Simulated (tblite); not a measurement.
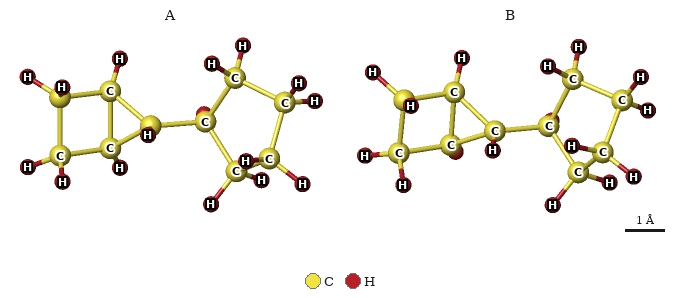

Two geometries of C10H16, drawn at one scale. One is the start of a relaxation, the other its converged end. Style: ball-and-stick. Shown face on.

Method: GFN2-xTB geometry optimisation, gas phase in tblite 0.8.0. 

Which geometry has the lower energy?

Structure A is the relaxed one. The atom that moves furthest after the best rigid fit is an H atom (0.56 Å). By element the largest moves are H 0.56 Å, C 0.28 Å. Some distances before and after: C–H 1.132 → 1.091 Å, C–C 1.493 → 1.530 Å, C–C 1.509 → 1.542 Å, C–H 1.113 → 1.085 Å. Bond angles that change, for instance: C–C–H 121.2° → 129.9°, C–C–H 116.0° → 108.3°, C–C–H 108.5° → 115.9°. After 105 geometry steps the energy has fallen by 78.7 kJ/mol. Cost: 1.4 s on 1 thread of Arm Neoverse N1, on a shared host.
